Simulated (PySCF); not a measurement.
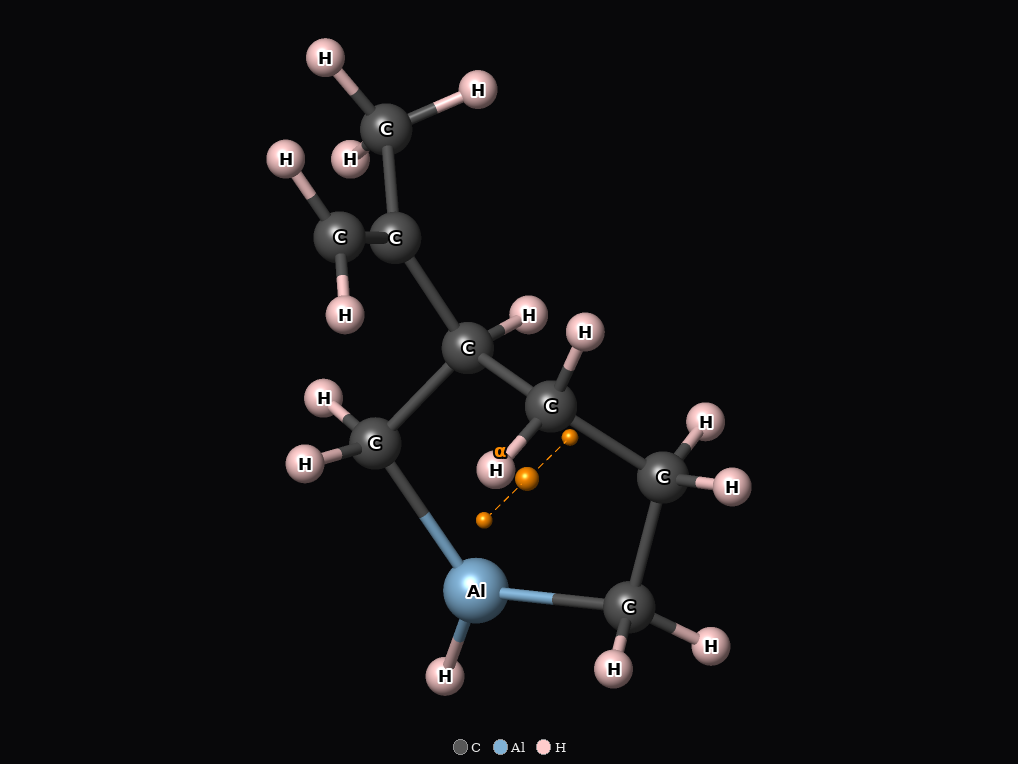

The small points mark where nucleus-independent chemical shifts (NICS) were computed: at the centre of each lettered ring and 1 Å above and below it. Computed geometry: GFN2-xTB optimisation. No frequency run is at hand to confirm it as a minimum. Method: GIAO PBE0/pcSseg-1 NMR shielding, non-relativistic, gas phase (PySCF 2.14.0).

Give NICS(0), NICS(1) and the out-of-plane component NICS(1)zz for each ring (means of the two sides).

```csv
ring,members,NICS(0),NICS(1),NICS(1)zz
α,C5Al,−0.8,−1.6,3.4
```

Values in ppm.

What do the values say about the ring currents?

Answer. Ring α: weak, as in a non-aromatic ring. NICS is one index among several.

The geometry is semi-empirical. Around Al such bond lengths and angles can be off by a tenth of an ångström or more and by several degrees, and values that hang on the shape move with them.

Timing: the PBE0/pcSseg-1 NMR shielding run behind this (24 atoms in its input) took 99 s on one thread of Arm Neoverse N1, with a peak memory of 1.1 GiB. The host was shared, so the time is rough.
